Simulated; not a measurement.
**From PBE to G0W0: BAs (honeycomb monolayer)**

Wanted: the gap of BAs (honeycomb monolayer) with a many-body correction, and the time that it takes.

Calculated with an electronic-structure code; PBE, then G0W0 on it, plane waves, PAW.

### 1. The starting structure

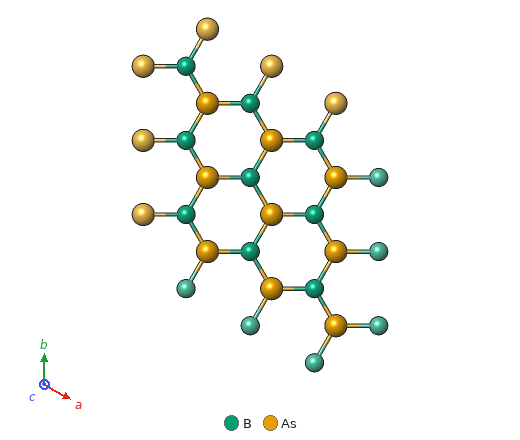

Start, viewed from above; boron teal, arsenic orange. 3×3×1 cells are drawn. Some periodic images of atoms are drawn too.

The cell holds 2 atoms: 1 B and 1 As. Cell: a = 3.384 Å, b = 3.384 Å, c = 23.200 Å, α = 90.0°, β = 90.0°, γ = 120.0°. Vacuum lies along c.

The structure was relaxed with PBE. The runs that relaxed it are not among those shown. The default PAW set here is soft_2. Its files were made with PBE. The Coulomb interaction is cut off across the vacuum.

### 2. The PBE band structure

Levels along a band path and on the mesh show where this functional puts the band edges.

This step: DFT, PBE, plane waves, PAW.

Contents of input.yaml:

```yaml
crystal:
  lattice:
    - [3.3844929256, 0.0, 0.0]
    - [-1.6922464628, 2.9310568525, 0.0]
    - [0.0, 0.0, 23.2]
  atoms:
    - { symbol: B, position: [0.3333333333, 0.6666666667, 0.4998895178] }
    - { symbol: As, position: [0.6666666667, 0.3333333333, 0.5001104822] }
  periodic: [true, true, false]
kpoints:
  mp_grid: { grid: [6, 6, 1] }
  band_path:
    path:
      - [0, 0, 0]
      - [0.5, 0, 0]
      - [0.3333333333333, 0.3333333333333, 0]
      - [0, 0, 0]
    npoints: 10
hamiltonian:
  xc: pbe
scf:
  occupations: { method: fermi_dirac, width: 0.02 }
  n_extra_bands: 4
output:
  eigenvalues: true
  write_density: true
  write_potential: true
  elf: true
  volumetric_format: npy
```

On the command line:

```
$ dft run input.yaml --threads 3 --pin off --max-ram 92160MiB --backend cuda --events-out ev --progress --plain --runs-dir out --devices 1 --max-vram 13GiB  # rebuilt from the run's record
```

Numbers of over 12 decimals in the logs are rounded to 6 here.

The program printed:

```text
scf.n_extra_bands = 4 over 9 filled bands (N_el = 18.0): the run solves 13 bands
GPUs: using 1 of 1 available (devices: 1).
Engine: dft, x86_64-unknown-linux-gnu
Pseudopotentials: kind: paw
Pseudopotential: B, paw, valence charge 3, recommended cutoff 420 eV (normal), B.paw
Pseudopotential: As, paw, valence charge 15, recommended cutoff 420 eV (normal), As.paw
Functional definition: PBE
  parameter kappa = 0.804
  parameter beta = 0.066725
  exchange = pbe_x(kappa = kappa, mu = beta*pi^2/3)
  correlation = pbe_c(beta = beta)
device memory: the entry about to start is reckoned to put 2.3 GiB on a device that reports 48.4 GiB free (of which the cap on the GPU budget leaves the run 13.0 GiB)
GPU FFT provider: cuFFT
GPU libraries: cuBLAS 13.8.2, cuFFT 12.4.0, cuSOLVER 12.3.4
Crystal: 2 atoms, lattice volume = 230.147 Å³
Basis set: ecut = 420 eV, 4517 PW (Γ)
Bands: 13, of which v1, the nominal top of the filled ones, is band 9 counted from 1 (8 counted from 0)
Symmetry: 6 space group operations
Space group: P3m1 (ITA 156), of the structure as read, at distance tolerance 6.1e-5 Å
k-points: 7 of 36 (time reversal used)
Non-local potential: B, projectors of the file, l = 0: 2, l = 1: 2, l = 2: 1
Non-local potential: As, projectors of the file, l = 0: 2, l = 1: 2, l = 2: 3, l = 3: 1
PAW form: soft (Blöchl's): semilocal exchange-correlation on the pseudo side does not see the compensation charge
PAW one-centre angular grid: B, 110 points (default); XC on 64 Gauss nodes
PAW one-centre angular grid: As, 590 points (default); XC on 64 Gauss nodes
Initial density: superposition of atomic densities (neutral atoms: chi_scale 0, normalization atom), corrected by the library's trained network
Initial wavefunctions: pseudopotential atomic-orbital guess
GPU buffer pool allocated for 92160 grid points (all kernels)
GPU transforms: local potential and band sums: pruned to the plane-wave sphere, on 24×24×160
Functional: x = pbe(κ = 0.804, μ = 0.219515), c = pbe(β = 0.066725)
SCF iter   1: F=—  HF=-5011.327697 eV  |F-HF|=—  |Δ(HF+E_count)|=         —  Δρ=7.76e-4  dr2=1.09e-3  ethr=1.77e-3  ⟨swp⟩=9.4  Hψ=719  notcnv=0
preconditioner: auto → none  [insulator: Δε(μ)=0.726 eV  Ē_g=10.943 eV  σ=0.020 eV  W_gap=1.00  n_scr=12 (ndim 8)  ℏωp=6.9 eV  f_vac=0.805  D(μ)=0.00/eV (n_scr^D=0)  ε∞_Penn≈1.4]
SCF iter   2: F=—  HF=-5011.328821 eV  |F-HF|=—  |Δ(HF+E_count)|=   1.12e-3  Δρ=3.20e-4  dr2=1.79e-4  ethr=6.06e-6  ⟨swp⟩=4.6  Hψ=314  notcnv=0
SCF iter   3: F=—  HF=-5011.329522 eV  |F-HF|=—  |Δ(HF+E_count)|=   7.01e-4  Δρ=1.32e-4  dr2=3.89e-5  ethr=9.96e-7  ⟨swp⟩=3.3  Hψ=171  notcnv=0
SCF iter   4: F=—  HF=-5011.329648 eV  |F-HF|=—  |Δ(HF+E_count)|=   1.26e-4  Δρ=1.62e-5  dr2=5.66e-7  ethr=2.16e-7  ⟨swp⟩=3.7  Hψ=209  notcnv=0
SCF iter   5: F=—  HF=-5011.329648 eV  |F-HF|=—  |Δ(HF+E_count)|=   1.30e-7  Δρ=6.31e-6  dr2=1.08e-7  ethr=3.15e-9  ⟨swp⟩=2.9  Hψ=199  notcnv=0
SCF iter   6: F=—  HF=-5011.329648 eV  |F-HF|=—  |Δ(HF+E_count)|=   9.76e-8  Δρ=3.17e-6  dr2=1.26e-7  ethr=5.56e-10  ⟨swp⟩=7.3  Hψ=366  notcnv=0
iter 7 met the thresholds in force, and the SCF goes on: an eigenvalue changes by 10.28 meV, over its tolerance of 10.00 meV (output.eigenvalues, Limitations)
SCF iter   7: F=-5011.329648 eV  HF=-5011.329648 eV  |F-HF|=2.29e-8  |Δ(HF+E_count)|=   5.25e-8  Δρ=1.31e-6  dr2=4.05e-9  ethr=5.56e-10  ⟨swp⟩=3.1  Hψ=309  notcnv=0
SCF iter   8: F=-5011.329648 eV  HF=-5011.329648 eV  |F-HF|=2.18e-9  |Δ(HF+E_count)|=   2.64e-8  Δρ=2.63e-7  dr2=1.13e-10  ethr=2.25e-11  ⟨swp⟩=3.4  Hψ=399  notcnv=0
SCF 1 converged in 8 iterations: F = -5011.329648 eV  dr2 = 1.13e-10
  greatest PAW one-centre occupation: 0.999 electrons in one spin orbital (limit 2), on the As atom at site 1 (counted from 0), in its partial waves of l = 2
device memory: the entry about to start is reckoned to put 1.1 GiB on a device that reports 48.6 GiB free (of which the cap on the GPU budget leaves the run 13.0 GiB)
NSCF: frozen V_eff on 31 k-points, pencils in batches of 32, up to order 60
WARN: The output density's exchange-correlation potential varies sharply where the density is thin. Do not read a vacuum level from v_tot or v_xc, or from such a field of the output density. On a cell that repeats whose density bears no net charge and no dipole along the vacuum's axis use v_es (v_loc + v_h of the components); under efield.dipole_correction with no amplitude use v_es + v_field, which holds any externa [...]
SCF converged after 8 iterations
an eigenvalue changed by more than its tolerance at an iteration that met the thresholds in force, so the SCF went on 1 time: the last check found none over its tolerance
Free energy (F): -5011.329648 eV
Harris-Foulkes:  -5011.329648 eV  (|F-HF|=2.18e-9)
Internal energy: -5011.329648 eV  (E = F + TS)
E sigma→0 (E₀):  -5011.329648 eV
Fermi energy:    -4.531093 eV
--- Per-component energies (eV) ---
  E_band       = -491.629319
  E_kinetic    = 149.298295
  E_local      = -17214.817377  (includes V_loc(G=0)·N_el)
  E_nonlocal   = -657.570604
  E_hartree    = 8559.767900
  E_xc         = -109.689388
  E_vxc        = -115.218052  (∫ρ·V_xc dr)
  E_paw        = -1915.182017  (= ΣΔE_a)
  E_vpaw       = 227.142203  (= ΣTr[D̂ρ^β])
  E_aug_tail   = 0.000004  (compensation charges beyond the density's cutoff)
  E_ewald      = 6176.863540
  E_smearing   = -0.000000  (= −TS)
  E_closure    = 0.000000  (closes the sum)
  Σ components = -5011.329648   (vs F -5011.329648, Δ=0.00e0)
--- Band table (eV; the first three rows and the last of 7) ---
  k-point 0: bands = [... 5 lower, -18.7268, -8.8248, -6.4474, -6.4474, -1.3037 (-1.3038°), -1.1152 (-1.1153°), -0.2589, -0.0926]
  k-point 1: bands = [... 5 lower, -18.3464, -8.4583, -8.3931, -7.1421, -1.2674 (-1.2674°), -0.7775 (-0.7777°), 0.2000, 0.9800]
  k-point 2: bands = [... 5 lower, -17.2868, -11.4522, -8.1194, -7.1683, -2.0915, -1.6149, 0.6112, 1.6443]
  k-point 6: bands = [... 5 lower, -15.8380, -12.8044, -10.8916, -4.9014, -4.1607, 1.5103, 1.6895, 3.5662]
  ° read free of the cell's end (the report's vacuum.weakly_bound_levels)
```

Wall time 7.4 s (1 × NVIDIA H100 80GB HBM3 (shared by 6 runs) with 3 threads of AMD EPYC 7R13 (Zen 3), shared host); peak memory 0.97 GiB; 14 s of CPU time.

This step gave:

```yaml
filled_bands: 9
gap: 0.7407 eV
valence_top_at: K
conduction_bottom_at: K
least_direct_gap: 0.7407 eV
cell_height: 23.2 Å
thickness_between_outer_atoms: 0.005126 Å
ionisation_potential_top_face: 4.900 eV
electron_affinity_top_face: 4.159 eV
```

Over mesh and path the gap is 0.741 eV, direct, at k = (0.333, 0.333, 0.000). The program's warnings for this run: xc potential rough in thin density.

Electronic bands along the path, in eV, zero at the top of the highest nominally filled band:

```tsv
point	band 6	band 7	band 8	band 9	band 10	band 11	band 12	band 13
Γ	-13.83	-3.92	-1.55	-1.55	3.60	3.79	4.64	4.81
M	-11.43	-8.22	-3.60	-1.04	1.44	2.48	7.48	8.08
K	-10.94	-7.90	-5.99	0.00	0.74	6.41	6.59	8.47
Γ	-13.83	-3.92	-1.55	-1.55	3.60	3.79	4.64	4.81
```

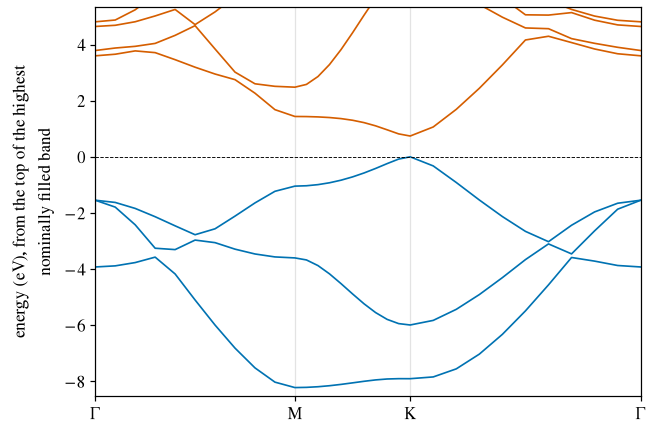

Electronic bands along the path; lines of filled and empty bands in two colours.

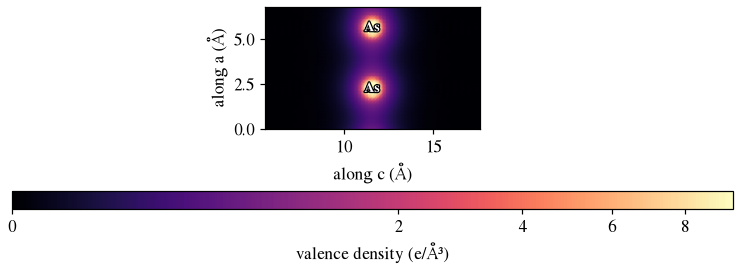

Valence density in the ca plane at fractional y = 0.333, with atoms of As within 0.2 Å of it. It is the smooth field of the valence electrons, not physical close to the nuclei. The colour scale is stretched toward low values. The far vacuum is left out of the map.

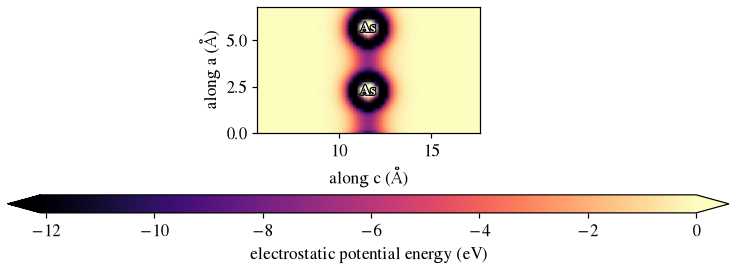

Electrostatic potential energy in the ca plane at fractional y = 0.333, with atoms of As within 0.2 Å of it. With pseudopotentials it is smooth inside the atoms' cores, unlike the true potential. The far vacuum is left out of the map.

### 3. The quasiparticle correction

G0W0 replaces the xc potential by a self-energy built once from the orbitals of the start. Levels are corrected in the window of bands that the input names, at points of the mesh.

This step: G0W0 on PBE, plane waves, PAW.

input.yaml, the sections that differ from step 2:

```yaml
kpoints:
  mp_grid: { grid: [9, 9, 1] }
scf:
  occupations: { method: fixed }
  convergence: { dr2_threshold: 1.0e-10 }
gw:
  n_empty_bands: 602
  ecut_chi: 110.0
  qp_bands: [v2, c2]
  qp_kpoints: band_edges
  screening: { model: contour_deformation }
# crystal, hamiltonian: as in step 2
# output: removed
```

The program printed:

```text
GPUs: using 1 of 1 available (devices: 1).
[...]
GPU FFT provider: cuFFT
GPU libraries: cuBLAS 13.8.2, cuFFT 12.4.0, cuSOLVER 12.3.4
Crystal: 2 atoms, lattice volume = 230.147 Å³
Basis set: ecut = 420 eV, 4517 PW (Γ)
Bands: 13, of which v1, the nominal top of the filled ones, is band 9 counted from 1 (8 counted from 0)
Symmetry: 6 space group operations
[...]
k-points: 12 of 81 (time reversal used)
[...]
GPU buffer pool allocated for 92160 grid points (all kernels)
[...]
SCF iter   1: F=—  HF=-5011.340178 eV  |F-HF|=—  |Δ(HF+E_count)|=         —  Δρ=1.01e-3  dr2=2.32e-3  ethr=1.77e-3  ⟨swp⟩=5.8  Hψ=906  notcnv=0  defer=18
[...]
SCF iter   9: F=-5011.342156 eV  HF=-5011.342156 eV  |F-HF|=1.25e-10  |Δ(HF+E_count)|=   1.59e-9  Δρ=8.75e-8  dr2=1.32e-11  ethr=1.00e-12  ⟨swp⟩=12.1  Hψ=862  notcnv=0
SCF 1 converged in 9 iterations: F = -5011.342156 eV  dr2 = 1.32e-11
[...]
NSCF: frozen V_eff on 12 k-points, pencils in batches of 32, up to order 52
the band table was solved once the SCF had ended and its energy, with any forces and stress, was formed, with the checks that follow a solve (1462 applications of the Hamiltonian). They found nothing against the state; the energy, forces and stress were not computed again (output.eigenvalues in the input reference)
[...]
NSCF: frozen V_eff on 12 k-points
G₀W₀ screening: q 1/12
[... further progress lines ...]
[...]
SCF converged after 9 iterations
Free energy (F): -5011.342156 eV
[...]
Internal energy: -5011.342156 eV  (E = F + TS)
E sigma→0 (E₀):  -5011.342156 eV
Fermi energy:    -4.907758 eV
[...]
--- Band table (eV; the first three rows and the last of 12) ---
  k-point 0: bands = [... 5 lower, -18.7276, -8.8245, -6.4438, -6.4438, -1.3015 (-1.3016°), -1.1142 (-1.1144°), -0.2574, -0.0907]
  k-point 1: bands = [... 5 lower, -18.5575, -8.6316, -7.4928, -6.7968, -1.1062 (-1.1063°), -0.9680 (-0.9681°), -0.0495, 0.4697]
  k-point 2: bands = [... 5 lower, -18.0589, -9.4847, -8.0637, -7.5001, -1.5590, -0.4180 (-0.4182°), 0.2075, 0.6560]
  k-point 11: bands = [... 5 lower, -15.8423, -12.7984, -10.8890, -4.9078, -4.1524, 1.5113, 1.6951, 3.5690]
  ° read free of the cell's end (the report's vacuum.weakly_bound_levels)
--- G₀W₀: contour deformation, 7 samples at zero and on the imaginary axis and 3 off it, 81 q-points, 602 empty bands' worth ---
  eigenvalues of the whole cell's RPA ε∞ on this k-mesh (on a slab, of 1 + 4πα/V) = 1.1102, 5.8963, 5.8963; static W/v taken at q = 0 is 0.412721
  gw.qp_kpoints: band_edges: 8 of 12 stored k-points solved, in 1 pass; an edge of the gap read off the rows below is read off those points alone
    valence top: of the k-points left out ik 7 came nearest to being solved in a further pass, in band 9 (counted from 1, as in the quasiparticle table): it holds the edge there only if its correction is more favourable than any solved in that band by at least 1.597 eV; those differ by 0.097 eV
    conduction bottom: of the k-points left out ik 7 came nearest to being solved in a further pass, in band 10 (counted from 1, as in the quasiparticle table): it holds the edge there only if its correction is more favourable than any solved in that band by at least 1.593 eV; those differ by 0.269 eV
  `?` marks the rows in doubt; gw_qp.tsv's column doubts and the gw_qp event give each row's grounds
    ik  band        ε_KS         Σx   Σc(E_QP)       V_xc       Z   E_QP_lin       E_QP  E_QP is
     0     8     -6.4438   -17.5613     1.7363   -15.3155  0.6363    -7.0195    -6.9534  root
     0     9     -6.4438   -17.5613     1.7363   -15.3155  0.6363    -7.0195    -6.9534  root
     0    10     -1.3015    -4.2525    -3.1441    -7.5375  0.6755    -1.1579    -1.1608  root
     0    11     -1.1142    -7.6877    -4.1687   -12.2338  0.6447    -0.7067    -0.7369  root
     1     8     -7.4928   -17.7719     2.1121   -15.1865  0.6034    -8.0366    -7.9662  root
     1     9     -6.7968   -17.4810     1.8494   -15.1226  0.6302    -7.3729    -7.3059  root
     1    10     -1.1062    -5.2797    -3.5240    -9.0231  0.6586    -0.8785    -0.8868  root
     1    11     -0.9680    -5.5614    -3.5964    -9.4389  0.6627    -0.6719    -0.6868  root
     2     8     -8.0637   -14.2591     2.7299   -11.1328  0.5370    -8.5010    -8.4601  root ?
     2     9     -7.5001   -17.4515     2.1241   -14.8189  0.6168    -8.0790    -8.0086  root
     2    10     -1.5590    -8.7758    -4.5506   -13.7366  0.6294    -1.1104    -1.1489  root
     2    11     -0.4180    -1.4032    -2.3940    -3.7818  0.7061    -0.4333    -0.4334  root
     3     8     -8.1162   -17.4980     2.3803   -14.6047  0.6086    -8.7023    -8.6293  root
     3     9     -7.1684   -13.8511     2.0652   -11.3739  0.5581    -7.6321    -7.5805  root ?
     3    10     -2.0888    -8.6734    -4.3724   -13.4335  0.6371    -1.6690    -1.7011  root
     3    11     -1.6125    -7.1051    -4.5793   -11.8405  0.5844    -1.4767    -1.4565  root ?
     4     8     -8.4557   -17.5379     2.5208   -14.4990  0.6054    -9.0473    -8.9738  root
     4     9     -6.1693   -13.5183     1.2713   -11.7997  0.6063    -6.6651    -6.6166  root
     4    10     -3.1664    -7.4848    -3.5835   -11.2359  0.6227    -2.9942    -2.9988  root
     4    11     -2.3807    -8.6664    -4.2876   -13.3308  0.6404    -1.9745    -2.0040  root
     8     8     -9.1790   -17.4252     2.7973   -14.1341  0.5848    -9.7386    -9.6728  root ?
     8     9     -5.7995   -13.4282     0.9849   -12.0013  0.6164    -6.2854    -6.2415  root
     8    10     -3.5097    -7.6554    -3.3774   -11.1926  0.6290    -3.3459    -3.3499  root
     8    11     -1.4448    -8.6108    -4.6041   -13.5736  0.6114    -1.0521    -1.0861  root
    10     8    -10.2688   -17.2621     3.2852   -13.5135  0.5357   -10.7493   -10.7323  root ?
    10     9     -5.6276   -13.1349     0.7322   -11.9789  0.6188    -6.0917    -6.0515  root
    10    10     -3.4633    -8.1306    -3.3361   -11.6259  0.6214    -3.3000    -3.3041  root
    10    11      0.5702    -8.0295    -5.3867   -13.7981  0.6156     1.0144     0.9522  root
    11     8    -10.8890   -17.0813     3.5656   -13.0831  0.5450   -11.3768   -11.3216  root ?
    11     9     -4.9078   -13.4672     0.3209   -12.7283  0.6369    -5.3637    -5.3258  root
    11    10     -4.1524    -7.9116    -3.0034   -11.0684  0.6292    -3.9956    -3.9990  root
    11    11      1.5113    -3.2744    -3.8068    -7.1550  0.6800     1.5856     1.5851  root
```

It took 55 s on 1 × NVIDIA H100 80GB HBM3 (shared by 6 runs) with 3 threads; peak memory 2.6 GiB; 98 s of CPU time.

This step gave:

- bands summed: 611
- plane waves in the screening matrix: 573
- q-points in the mesh: 81
- G0W0 gap over the corrected points: 1.327 eV
- k of the valence top: 0.3333, 0.3333, 0
- k of the conduction bottom: 0.3333, 0.3333, 0
- starting gap on the mesh: 0.7554 eV
- Z at the valence top: 0.6369
- Z at the conduction bottom: 0.6292
- least direct G0W0 gap over the corrected points: 1.327 eV

Over 8 of 12 irreducible mesh points the G0W0 gap is 1.327 eV, direct, at k = (0.333, 0.333, 0.000). The PBE gap of this run on the mesh is 0.755 eV. The two states that bound the G0W0 gap lie that far apart at the start, so the correction of the gap is 1.327 − 0.755 = +0.572 eV. The start of this run differs from the step before in mesh (6×6×1 and 9×9×1). The program marks 6 of the 32 corrected levels as in doubt (Z under floor), neither edge state among them.

Labels follow the order of the start: v1 is the top filled band, c1 the lowest empty one; levels that stay degenerate share a row, the window can cut a multiplet, doubted levels are not marked in this list, bands outside the window were not corrected, and the list may be a part of the corrected levels. The levels before and after the correction (eV, zero at the valence-band top of each column):

```tsv
	conduction bottom	valence top
Kohn-Sham	0.76	0.00
G0W0	1.33	0.00
```

```tsv
	level	occupation	energy (eV)
Kohn-Sham	(0.333 0.333 0) v2	2	-5.981
Kohn-Sham	(0.333 0.333 0) v1	2	0.000
Kohn-Sham	(0.333 0.333 0) c1	0	0.755
Kohn-Sham	(0.333 0.333 0) c2	0	6.419
G0W0	(0.333 0.333 0) v2	2	-5.996
G0W0	(0.333 0.333 0) v1	2	0.000
G0W0	(0.333 0.333 0) c1	0	1.327
G0W0	(0.333 0.333 0) c2	0	6.911
```

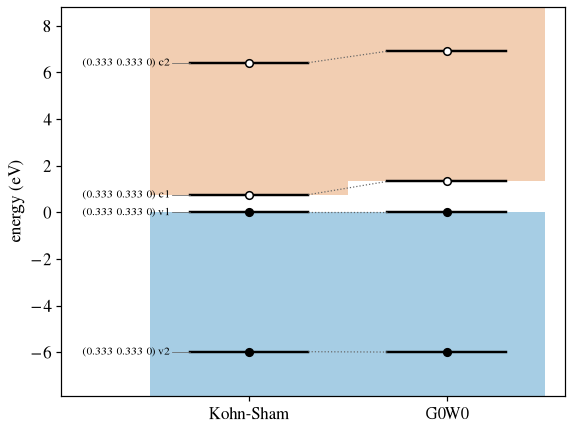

Levels before and after the correction. Shaded: valence and conduction bands. Filled marks are occupied levels, open marks empty ones.

The parts of the quasiparticle energy for the two states that bound the G0W0 gap, in eV on the run's own scale (QP = start + Σx + Σc − Vxc, with Σc at the quasiparticle energy):

```tsv
edge	k	band	start	Σx	Σc	Vxc	Z	QP
valence top	(0.333, 0.333, 0.000)	9	−4.908	−13.467	0.321	−12.728	0.637	−5.326
conduction bottom	(0.333, 0.333, 0.000)	10	−4.152	−7.912	−3.003	−11.068	0.629	−3.999
```

(Part 1 of 2 ends here.)

[Paths, hosts, dates, memory and timing lines, banners, echoed tables and standing remarks are left out of the program output.]

[Logs are printed without paths, hosts, clocks, repeated set-up lines and the standing remarks that a program may print on its own settings, such as how far it seeks lower states.]

[Runs of the session that timed out or met a known fault of the program may be left out.]

[Cells called generated may have been cut or substituted from an entry of the Crystallography Open Database or the Materials Project.]

[Hosts, paths, dates, database ids (printed as entryN), source tags and the programs' standing remarks are cut or masked in the printed files.]
